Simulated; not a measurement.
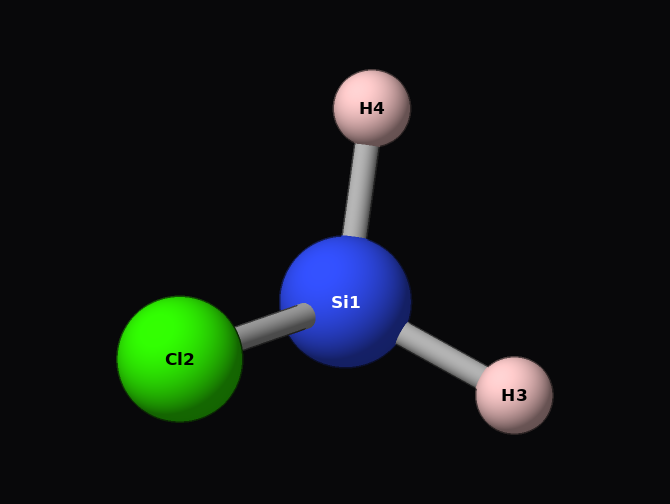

The questions are on Mulliken charges. The species is neutral and a spin doublet. Computed geometry: PBE0-D4/def2-TZVP optimisation. No frequency run is at hand to confirm it as a minimum. Level of theory: UKS PBE0-D4/def2-TZVP.

List the Mulliken charges.

```csv
atom,value (e)
Si1,0.21
Cl2,−0.22
H3,0.01
H4,0.01
```

Mulliken values depend strongly on the basis set and can even reverse the polarity of a bond.

The run behind this (4 atoms in its input) took 4.7 s (wall time) on 2 threads (processor not recorded). The program was a development build.
